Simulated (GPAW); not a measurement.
SiBrClF: property calculation

- system: SiBrClF, multiplicity 2
- method: RPBE/dzp, UKS, scalar-relativistic datasets (GPAW 26.7.0)

Some settings of this run were made unusual or wrong on purpose. The geometry comes from this level: PBE0-D4/def2-TZVP.

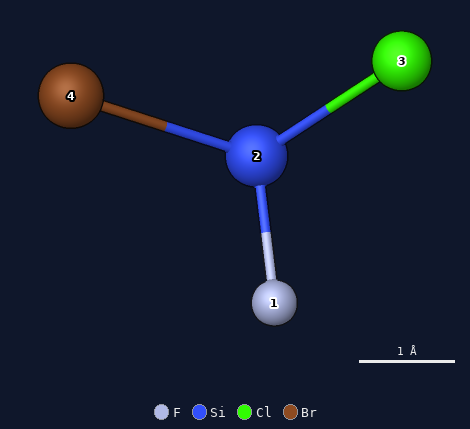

Fig. 1: The input geometry (ball-and-stick view, seen at a tilt; atoms are numbered from 1 in the order of the input). Bond lengths as drawn: Br–Si 2.21 Å, Cl–Si 2.04 Å and F–Si 1.59 Å.

**Outcome**

| quantity | value |
| --- | --- |
| outcome | converged |
| energy relative to the program's reference atoms | −8.0977 eV |
| basis functions | 52 |
| largest force | 108.284 eV/Å |
| dipole moment | 0.97 D |
| hardware | 1 thread of Intel Xeon @ 2.50GHz (Skylake/Cascade Lake), 189 GiB of memory available, shared host |
| wall time | 14 s |
| peak memory | 0.2 GiB |

Some settings of this run were drawn to be unusual or wrong (h set to 0.4 (from 0.2)). It converged; results that depend on the unusual settings are not reference values. On so coarse a grid the energy depends on the position of the molecule, which gives spurious forces.

**Input file (sp.py)**
```python
import numpy as np
from ase import Atoms
from ase.units import Bohr, Debye
from gpaw import GPAW

positions_bohr = np.array(
              [[ -1.005712,   1.274053,  -2.537713],
               [ -0.530824,  -0.738505,  -0.358859],
               [ -1.940938,   0.733214,   2.913769],
               [  3.582354,  -1.382713,  -0.055558]])
mol = Atoms(['F', 'Si', 'Cl', 'Br'], positions=positions_bohr * Bohr)
mol.center(vacuum=4.5)
mol.set_initial_magnetic_moments([0.25, 0.25, 0.25, 0.25])

calculator = GPAW(mode='lcao',
                  basis='dzp',
                  h=0.4,
                  xc='RPBE',
                  occupations={'name': 'fermi-dirac', 'width': 0.02, 'fixmagmom': True},
                  maxiter=100,
                  symmetry='off',
                  txt='-')
mol.calc = calculator

energy = mol.get_potential_energy()
print(f'Energy: {energy:.5f} eV')
forces = mol.get_forces()
print('Forces (eV/Ang)')
for symbol, f in zip(mol.symbols, forces):
    print(f'{symbol:2} {f[0]:9.4f} {f[1]:9.4f} {f[2]:9.4f}')
dipole = mol.get_dipole_moment() / Debye
print(f'Dipole = {np.linalg.norm(dipole):.3f} D')
```

Launch command:
```bash
OMP_NUM_THREADS=1 python sp.py
```

**The program's output**
```
__  _  _
 | _ |_)|_||  |
 |__||  | ||/\| - 26.7.0

units:  Angstrom and eV
cores:  1
OpenMP: False

Versions:
  Python: 3.12.14
  ASE:    3.29.0
  Numpy:  2.5.5
  Scipy:  1.18.1
  Libxc:  7.0.0

Input parameters:
  mode=LCAO(),
  basis={'default': 'dzp'},
  h=0.4,
  maxiter=100,
  occupations=Occupations(name='fermi-dirac', width=0.02, fixmagmom=True),
  symmetry=Symmetry(point_group=False, time_reversal=False),
  xc=XC(name='RPBE')
       .----------------------------.
      /|                            |
     / |                            |
    /  |                            |
   /   |                            |
  /    |                            |
 *     |                            |
 |     |                            |
 |     |       Cl                   |
 |     |                            |
 |     |                            |
 |     |         Si   Br            |
 |     |         F                  |
 |     |                            |
 |     |                            |
 |     .----------------------------.
 |    /                            /
 |   /                            /
 |  /                            /
 | /                            /
 |/                            /
 *----------------------------*

Atoms  # Å, Bohr magnetons
|   | symbol |        x |        y |        z |    initial magnetic moments |
|---|--------|----------|----------|----------|-----------------------------|
| 0 |      F | 4.994900 | 5.905900 | 4.500000 | ( 0.0000,  0.0000,  0.2500) |
| 1 |     Si | 5.246200 | 4.840900 | 5.653000 | ( 0.0000,  0.0000,  0.2500) |
| 2 |     Cl | 4.500000 | 5.619700 | 7.384800 | ( 0.0000,  0.0000,  0.2500) |
| 3 |     Br | 7.422800 | 4.500000 | 5.813500 | ( 0.0000,  0.0000,  0.2500) |

Unit cell  # Å
| periodic |         x |         y |         z |   lengths |    angles |
|----------|-----------|-----------|-----------|-----------|-----------|
|       no | 11.922800 |  0.000000 |  0.000000 | 11.922800 | 90.000000 |
|       no |  0.000000 | 10.405900 |  0.000000 | 10.405900 | 90.000000 |
|       no |  0.000000 |  0.000000 | 11.884800 | 11.884800 | 90.000000 |

Number of symmetries: 1
Symmetry operations  # r_c * U_cc + t_c -> r_c
|   | kind |            matrix            |
|---|------|------------------------------|
| 0 |  E   |  1, 0, 0,  0, 1, 0,  0, 0, 1 |

BZ-sampling:
  Number of BZ points: 1
  Number of IBZ points: 1

  Monkhorst-Pack size: [1, 1, 1]
  Monkhorst-Pack shift: [0, 0, 0]

K-points  # in reciprocal-cell coordinates
|   |                                coordinates |     weight |
|---|--------------------------------------------|------------|
| 0 | (  0.00000000,   0.00000000,   0.00000000) | 1.00000000 |

basis functions: 52
Spin-components: 2 (collinear spins)
Bands:           16
Projectors:      20
Spin-degeneracy: 1
Datatype:        <class 'float'>

  Storage: CPU
  Wave functions: 13_312 bytes (13_312 per core)

Parallelization:
  kpt:    1
  domain: 1
  band:   1

Density:
  Valence electrons: 25.0
  Components: 2
  Grid points: [28 28 28]
  Charge: 0.0  # |e|

Potential:
  Grid points: [28 28 28]

species:
  F:
    name:    Fluorine
    Z:       9.0
    valence: 7
    core:    2
    charge:  0.0  # [|e|]
    file:    F.RPBE.gz
    compensation charges:
      type: gauss
      rc: 0.20  # [Å]
      lmax: 2
    cutoffs:
      filter: 1.14  # [Å]
      core: 0.74  # [Å]
    projectors
    | kind |    occ | energy [eV] | rcut [Å] |
    |------|--------|-------------|----------|
    |   2s |  2.000 |     -29.979 |    0.635 |
    |   2p |  5.000 |     -11.057 |    0.635 |
    |    s |        |      -2.768 |    0.635 |
    |    p |        |      16.154 |    0.635 |
    |    d |        |       0.000 |    0.635 |

    LCAO basis set for F:
      Name: dzp
      File: F.dzp.basis.gz
      Number of radial functions: 5
      Number of spherical harmonics: 13
        l=0, rc=3.8594 Bohr: 2s-sz confined orbital
        l=1, rc=4.8750 Bohr: 2p-sz confined orbital
        l=0, rc=2.0156 Bohr: 2s-dz split-valence wave
        l=1, rc=2.6094 Bohr: 2p-dz split-valence wave
        l=2, rc=4.8750 Bohr: d-type Gaussian polarization
      Number of RI-basis functions 0

  Si:
    name:    Silicon
    Z:       14.0
    valence: 4
    core:    10
    charge:  0.0  # [|e|]
    file:    Si.RPBE.gz
    compensation charges:
      type: gauss
      rc: 0.33  # [Å]
      lmax: 2
    cutoffs:
      filter: 1.86  # [Å]
      core: 2.06  # [Å]
    projectors
    | kind |    occ | energy [eV] | rcut [Å] |
    |------|--------|-------------|----------|
    |   3s |  2.000 |     -10.793 |    1.058 |
    |   3p |  2.000 |      -4.075 |    1.058 |
    |    s |        |      16.418 |    1.058 |
    |    p |        |      23.136 |    1.058 |
    |    d |        |       0.000 |    1.058 |

    LCAO basis set for Si:
      Name: dzp
      File: Si.dzp.basis.gz
      Number of radial functions: 5
      Number of spherical harmonics: 13
        l=0, rc=6.8594 Bohr: 3s-sz confined orbital
        l=1, rc=9.0625 Bohr: 3p-sz confined orbital
        l=0, rc=3.8906 Bohr: 3s-dz split-valence wave
        l=1, rc=5.2344 Bohr: 3p-dz split-valence wave
        l=2, rc=9.0625 Bohr: d-type Gaussian polarization
      Number of RI-basis functions 0

  Cl:
    name:    Chlorine
    Z:       17.0
    valence: 7
    core:    10
    charge:  0.0  # [|e|]
    file:    Cl.RPBE.gz
    compensation charges:
      type: gauss
      rc: 0.25  # [Å]
      lmax: 2
    cutoffs:
      filter: 1.40  # [Å]
      core: 1.49  # [Å]
    projectors
    | kind |    occ | energy [eV] | rcut [Å] |
    |------|--------|-------------|----------|
    |   3s |  2.000 |     -20.687 |    0.794 |
    |   3p |  5.000 |      -8.572 |    0.794 |
    |    s |        |       6.524 |    0.794 |
    |    p |        |      18.639 |    0.794 |
    |    d |        |       0.000 |    0.794 |

    LCAO basis set for Cl:
      Name: dzp
      File: Cl.dzp.basis.gz
      Number of radial functions: 5
      Number of spherical harmonics: 13
        l=0, rc=5.1719 Bohr: 3s-sz confined orbital
        l=1, rc=6.2656 Bohr: 3p-sz confined orbital
        l=0, rc=2.8281 Bohr: 3s-dz split-valence wave
        l=1, rc=3.5156 Bohr: 3p-dz split-valence wave
        l=2, rc=6.2656 Bohr: d-type Gaussian polarization
      Number of RI-basis functions 0

  Br:
    name:    Bromine
    Z:       35.0
    valence: 7
    core:    28
    charge:  0.0  # [|e|]
    file:    Br.RPBE.gz
    compensation charges:
      type: gauss
      rc: 0.35  # [Å]
      lmax: 2
    cutoffs:
      filter: 1.98  # [Å]
      core: 2.38  # [Å]
    projectors
    | kind |    occ | energy [eV] | rcut [Å] |
    |------|--------|-------------|----------|
    |   4s |  2.000 |     -20.068 |    1.111 |
    |   4p |  5.000 |      -7.830 |    1.111 |
    |    s |        |       7.144 |    1.111 |
    |    p |        |      19.381 |    1.111 |
    |    d |        |       0.000 |    1.111 |

    LCAO basis set for Br:
      Name: dzp
      File: Br.dzp.basis.gz
      Number of radial functions: 5
      Number of spherical harmonics: 13
        l=0, rc=5.3594 Bohr: 4s-sz confined orbital
        l=1, rc=6.8125 Bohr: 4p-sz confined orbital
        l=0, rc=2.9375 Bohr: 4s-dz split-valence wave
        l=1, rc=3.8906 Bohr: 4p-dz split-valence wave
        l=2, rc=6.8125 Bohr: d-type Gaussian polarization
      Number of RI-basis functions 0

Reference energy: -94073.821479  # eV

eigensolver:
  <gpaw.new.lcao.eigensolver.LCAOEigensolver object at 0x7fc35ef68ce0>
density mixing:
  MSR1-Mixer
  Pratt-step length: 0.05
  Maximum mixing coefficient: 0.75
  Old densities: 10
  SVD Regularization: 0.005
  Good broyden scale: 1.0
  Trust region scale: 1.0
  Backstep threshold: 4.0
  History deletion threshold: 6.0
  Fourier metric: weight=20.0, sigma=0.015

occupation numbers:
  Fixed magnetic moment: 1.000
  Fermi-Dirac:
    width: 0.0200  # eV

FastPoissonSolver using
    Stencil: 6*3+1=19 point O(h^6) finite-difference Laplacian
    FFT axes: []
    FST axes: [np.int64(0), np.int64(1), np.int64(2)]

xc functional:
  name: RPBE with 2 nearest neighbor stencil
interpolation: tri-quintic # 5. degree polynomial

       .----------------------------.
      /|                            |
     / |                            |
    /  |                            |
   /   |                            |
  /    |                            |
 *     |                            |
 |     |                            |
 |     |       Cl                   |
 |     |                            |
 |     |                            |
 |     |         Si   Br            |
 |     |         F                  |
 |     |                            |
 |     |                            |
 |     .----------------------------.
 |    /                            /
 |   /                            /
 |  /                            /
 | /                            /
 |/                            /
 *----------------------------*

Atoms  # Å, Bohr magnetons
|   | symbol |        x |        y |        z |    initial magnetic moments |
|---|--------|----------|----------|----------|-----------------------------|
| 0 |      F | 4.994900 | 5.905900 | 4.500000 | ( 0.0000,  0.0000,  0.2500) |
| 1 |     Si | 5.246200 | 4.840900 | 5.653000 | ( 0.0000,  0.0000,  0.2500) |
| 2 |     Cl | 4.500000 | 5.619700 | 7.384800 | ( 0.0000,  0.0000,  0.2500) |
| 3 |     Br | 7.422800 | 4.500000 | 5.813500 | ( 0.0000,  0.0000,  0.2500) |

Unit cell  # Å
| periodic |         x |         y |         z |   lengths |    angles |
|----------|-----------|-----------|-----------|-----------|-----------|
|       no | 11.922800 |  0.000000 |  0.000000 | 11.922800 | 90.000000 |
|       no |  0.000000 | 10.405900 |  0.000000 | 10.405900 | 90.000000 |
|       no |  0.000000 |  0.000000 | 11.884800 | 11.884800 | 90.000000 |

Number of symmetries: 1
Symmetry operations  # r_c * U_cc + t_c -> r_c
|   | kind |            matrix            |
|---|------|------------------------------|
| 0 |  E   |  1, 0, 0,  0, 1, 0,  0, 0, 1 |

BZ-sampling:
  Number of BZ points: 1
  Number of IBZ points: 1

  Monkhorst-Pack size: [1, 1, 1]
  Monkhorst-Pack shift: [0, 0, 0]

K-points  # in reciprocal-cell coordinates
|   |                                coordinates |     weight |
|---|--------------------------------------------|------------|
| 0 | (  0.00000000,   0.00000000,   0.00000000) | 1.00000000 |

basis functions: 52
Spin-components: 2 (collinear spins)
Bands:           16
Projectors:      20
Spin-degeneracy: 1
Datatype:        <class 'float'>

  Storage: CPU
  Wave functions: 13_312 bytes (13_312 per core)

Parallelization:
  kpt:    1
  domain: 1
  band:   1

Density:
  Valence electrons: 25.0
  Components: 2
  Grid points: [28 28 28]
  Charge: 0.0  # |e|

Potential:
  Grid points: [28 28 28]

species:
  F:
    name:    Fluorine
    Z:       9.0
    valence: 7
    core:    2
    charge:  0.0  # [|e|]
    file:    F.RPBE.gz
    compensation charges:
      type: gauss
      rc: 0.20  # [Å]
      lmax: 2
    cutoffs:
      filter: 1.14  # [Å]
      core: 0.74  # [Å]
    projectors
    | kind |    occ | energy [eV] | rcut [Å] |
    |------|--------|-------------|----------|
    |   2s |  2.000 |     -29.979 |    0.635 |
    |   2p |  5.000 |     -11.057 |    0.635 |
    |    s |        |      -2.768 |    0.635 |
    |    p |        |      16.154 |    0.635 |
    |    d |        |       0.000 |    0.635 |

    LCAO basis set for F:
      Name: dzp
      File: F.dzp.basis.gz
      Number of radial functions: 5
      Number of spherical harmonics: 13
        l=0, rc=3.8594 Bohr: 2s-sz confined orbital
        l=1, rc=4.8750 Bohr: 2p-sz confined orbital
        l=0, rc=2.0156 Bohr: 2s-dz split-valence wave
        l=1, rc=2.6094 Bohr: 2p-dz split-valence wave
        l=2, rc=4.8750 Bohr: d-type Gaussian polarization
      Number of RI-basis functions 0

  Si:
    name:    Silicon
    Z:       14.0
    valence: 4
    core:    10
    charge:  0.0  # [|e|]
    file:    Si.RPBE.gz
    compensation charges:
      type: gauss
      rc: 0.33  # [Å]
      lmax: 2
    cutoffs:
      filter: 1.86  # [Å]
      core: 2.06  # [Å]
    projectors
    | kind |    occ | energy [eV] | rcut [Å] |
    |------|--------|-------------|----------|
    |   3s |  2.000 |     -10.793 |    1.058 |
    |   3p |  2.000 |      -4.075 |    1.058 |
    |    s |        |      16.418 |    1.058 |
    |    p |        |      23.136 |    1.058 |
    |    d |        |       0.000 |    1.058 |

    LCAO basis set for Si:
      Name: dzp
      File: Si.dzp.basis.gz
      Number of radial functions: 5
      Number of spherical harmonics: 13
        l=0, rc=6.8594 Bohr: 3s-sz confined orbital
        l=1, rc=9.0625 Bohr: 3p-sz confined orbital
        l=0, rc=3.8906 Bohr: 3s-dz split-valence wave
        l=1, rc=5.2344 Bohr: 3p-dz split-valence wave
        l=2, rc=9.0625 Bohr: d-type Gaussian polarization
      Number of RI-basis functions 0

  Cl:
    name:    Chlorine
    Z:       17.0
    valence: 7
    core:    10
    charge:  0.0  # [|e|]
    file:    Cl.RPBE.gz
    compensation charges:
      type: gauss
      rc: 0.25  # [Å]
      lmax: 2
    cutoffs:
      filter: 1.40  # [Å]
      core: 1.49  # [Å]
    projectors
    | kind |    occ | energy [eV] | rcut [Å] |
    |------|--------|-------------|----------|
    |   3s |  2.000 |     -20.687 |    0.794 |
    |   3p |  5.000 |      -8.572 |    0.794 |
    |    s |        |       6.524 |    0.794 |
    |    p |        |      18.639 |    0.794 |
    |    d |        |       0.000 |    0.794 |

    LCAO basis set for Cl:
      Name: dzp
      File: Cl.dzp.basis.gz
      Number of radial functions: 5
      Number of spherical harmonics: 13
        l=0, rc=5.1719 Bohr: 3s-sz confined orbital
        l=1, rc=6.2656 Bohr: 3p-sz confined orbital
        l=0, rc=2.8281 Bohr: 3s-dz split-valence wave
        l=1, rc=3.5156 Bohr: 3p-dz split-valence wave
        l=2, rc=6.2656 Bohr: d-type Gaussian polarization
      Number of RI-basis functions 0

  Br:
    name:    Bromine
    Z:       35.0
    valence: 7
    core:    28
    charge:  0.0  # [|e|]
    file:    Br.RPBE.gz
    compensation charges:
      type: gauss
      rc: 0.35  # [Å]
      lmax: 2
    cutoffs:
      filter: 1.98  # [Å]
      core: 2.38  # [Å]
    projectors
    | kind |    occ | energy [eV] | rcut [Å] |
    |------|--------|-------------|----------|
    |   4s |  2.000 |     -20.068 |    1.111 |
    |   4p |  5.000 |      -7.830 |    1.111 |
    |    s |        |       7.144 |    1.111 |
    |    p |        |      19.381 |    1.111 |
    |    d |        |       0.000 |    1.111 |

    LCAO basis set for Br:
      Name: dzp
      File: Br.dzp.basis.gz
      Number of radial functions: 5
      Number of spherical harmonics: 13
        l=0, rc=5.3594 Bohr: 4s-sz confined orbital
        l=1, rc=6.8125 Bohr: 4p-sz confined orbital
        l=0, rc=2.9375 Bohr: 4s-dz split-valence wave
        l=1, rc=3.8906 Bohr: 4p-dz split-valence wave
        l=2, rc=6.8125 Bohr: d-type Gaussian polarization
      Number of RI-basis functions 0

Reference energy: -94073.821479  # eV

eigensolver:
  <gpaw.new.lcao.eigensolver.LCAOEigensolver object at 0x7fc35eec4680>
density mixing:
  MSR1-Mixer
  Pratt-step length: 0.05
  Maximum mixing coefficient: 0.75
  Old densities: 10
  SVD Regularization: 0.005
  Good broyden scale: 1.0
  Trust region scale: 1.0
  Backstep threshold: 4.0
  History deletion threshold: 6.0
  Fourier metric: weight=20.0, sigma=0.015

occupation numbers:
  Fixed magnetic moment: 1.000
  Fermi-Dirac:
    width: 0.0200  # eV

FastPoissonSolver using
    Stencil: 6*3+1=19 point O(h^6) finite-difference Laplacian
    FFT axes: []
    FST axes: [np.int64(0), np.int64(1), np.int64(2)]

xc functional:
  name: RPBE with 2 nearest neighbor stencil
interpolation: tri-quintic # 5. degree polynomial

Initialization done in: 5.838 s

convergence criteria:
- Maximum [total energy] change in last 3 cyles: 0.0005 eV / valence electron
- Maximum integral of absolute [dens]ity change: 0.0001 electrons / valence electron
- Maximum integral of absolute [eigenst]ate change: 4e-08 eV^2 / valence electron
maximum number of iterations: 100

SCF iterations
|iter     |     time |      energy | eigst |  dens |  magmom |
|---------|----------|-------------|-------|-------|---------|
|iter:   1| 00:00:05 |   -8.510589 |      c|       |  +0.9989|
|iter:   2| 00:00:06 |   -8.337105 |      c| -0.92 |  +0.9989|
|iter:   3| 00:00:07 |   -8.015013 |      c| -0.95 |  +0.9983|
|iter:   4| 00:00:07 |   -8.075561 |      c| -1.36 |  +0.9981|
|iter:   5| 00:00:08 |   -8.096294 |      c| -1.66 |  +0.9979|
|iter:   6| 00:00:09 |   -8.097738 |      c| -2.30 |  +0.9979|
|iter:   7| 00:00:10 |   -8.097689c|      c| -2.74 |  +0.9979|
|iter:   8| 00:00:11 |   -8.097697c|      c| -3.19 |  +0.9979|
|iter:   9| 00:00:12 |   -8.097699c|      c| -3.67 |  +0.9979|
|iter:  10| 00:00:12 |   -8.097699c|      c| -4.36c|  +0.9979|

Converged in 10 steps
SCF loop duration: 6.913 s (0.691 s/step)
Energy contributions relative to reference atoms: (reference = -94073.821479)

Energy contributions:
  Kinetic:          29.764204
  Coulomb:         -32.830635
  Zero:             12.619020
  External:          0.000000
  Xc:              -17.650289
  Entropy:          -0.000000
  Spinorbit:         0.000000
  ----------------------------
  Free energy:      -8.097699
  Extrapolated:     -8.097699

dipole moment: (0.088603, -0.119089, 0.135785)  # |e|*Ang

Total magnetic moment: (0.000000, 0.000000, 0.997852)

Local magnetic moments
|        x |        y |        z |
|----------|----------|----------|
| 0.000000 | 0.000000 | 0.072761 |  # F    0
| 0.000000 | 0.000000 | 0.269612 |  # Si   1
| 0.000000 | 0.000000 | 0.055802 |  # Cl   2
| 0.000000 | 0.000000 | 0.088718 |  # Br   3

Fermi levels: -2.152, -4.659
Eigenvalues  # (at kpt = [0.000, 0.000, 0.000])
| band index |      eig [eV] | occ [0-1] |      eig [eV] | occ [0-1] |
|------------|---------------|-----------|---------------|-----------|
|          0 |       -29.536 |     1.000 |       -29.385 |     1.000 |
|        ... |               |           |               |           |
|          5 |       -11.332 |     1.000 |       -11.167 |     1.000 |
|          6 |       -10.308 |     1.000 |       -10.006 |     1.000 |
|          7 |        -9.477 |     1.000 |        -9.293 |     1.000 |
|          8 |        -8.574 |     1.000 |        -8.409 |     1.000 |
|          9 |        -8.444 |     1.000 |        -8.373 |     1.000 |
|         10 |        -7.668 |     1.000 |        -7.557 |     1.000 |
|         11 |        -7.419 |     1.000 |        -7.361 |     1.000 |
|         12 |        -5.238 |     1.000 |        -3.534 |     0.000 |
|         13 |        -0.519 |     0.000 |        -0.354 |     0.000 |
|         14 |         0.023 |     0.000 |         0.580 |     0.000 |
|         15 |         0.337 |     0.000 |         0.973 |     0.000 |

Gap: 3.015 eV
Transition (v -> c):
  (s=1, k=0, n=12, [0.00, 0.00, 0.00]) -> (s=0, k=0, n=13, [0.00, 0.00, 0.00])
No difference between direct/indirect transitions
vacuum-level: 0.000  # V
Energy: -8.09770 eV

Forces  # eV/Ang
|         x |         y |        z |
|-----------|-----------|----------|
| -36.54021 | -41.68673 | 93.01843 |  # F    0
|  -0.64982 |  -3.13144 |  0.44764 |  # Si   1
|   7.67415 |   1.20968 | -9.13290 |  # Cl   2
|   0.89135 |   0.01972 | -0.11718 |  # Br   3

Force computation time: 0.118  # s
Forces (eV/Ang)
F   -36.5402  -41.6867   93.0184
Si   -0.6498   -3.1314    0.4476
Cl    7.6741    1.2097   -9.1329
Br    0.8913    0.0197   -0.1172
Dipole = 0.966 D
```
